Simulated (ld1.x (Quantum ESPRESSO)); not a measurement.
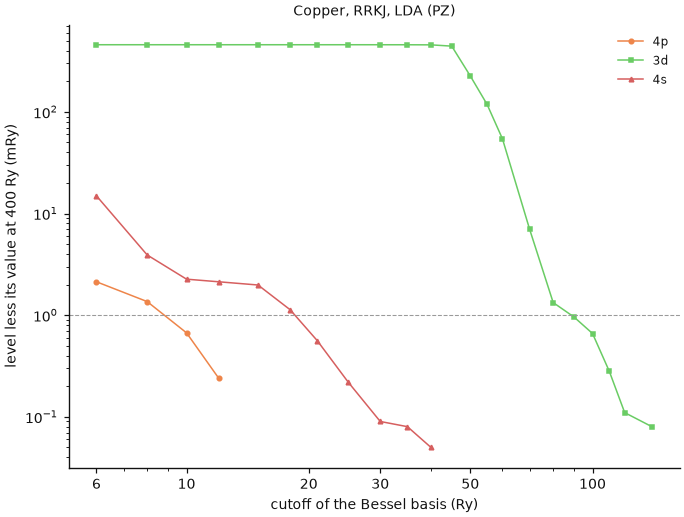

The pseudo-atom Hamiltonian at the reference potential is diagonalised in spherical Bessel functions (20 bohr box) up to the cutoff. Curves: distance of each valence level from its value at 400 Ry.

Ld1.x (Quantum ESPRESSO) 7.5 input:

```
 &input
   title='Cu', zed=29., rel=1, dft='PZ', iswitch=3,
   config='[Ar] 3d10 4s1 4p0'
 /
 &inputp
   pseudotype=2, tm=.false., lloc=0,
   nlcc=.true., new_core_ps=.true., rcore=1.78
 /
3
4P  2  1   0.00   0.00  2.90  2.90  0.0
3D  3  2  10.00   0.00  1.50  1.50  0.0
4S  1  0   1.00   0.00  2.30  2.30  0.0
 &test
   configts(1)='3d10 4s1 4p0'
 /
```

**From which cutoff is the occupation-weighted sum of levels good to 10 mRy, and to 1 mRy?**

90 Ry and 140 Ry, on the ladder of cutoffs that was run.

**Which occupied shell is the hardest?**

3d: its level needs 90 Ry to come within 1 mRy, against 21 Ry for 4s.

**At which cutoff does each level come within 1 mRy for good?**

4p: 10 Ry; 3d: 90 Ry; 4s: 21 Ry.

Time and hardware: the calculation behind this took 2.1 s on one thread (processor not recorded).
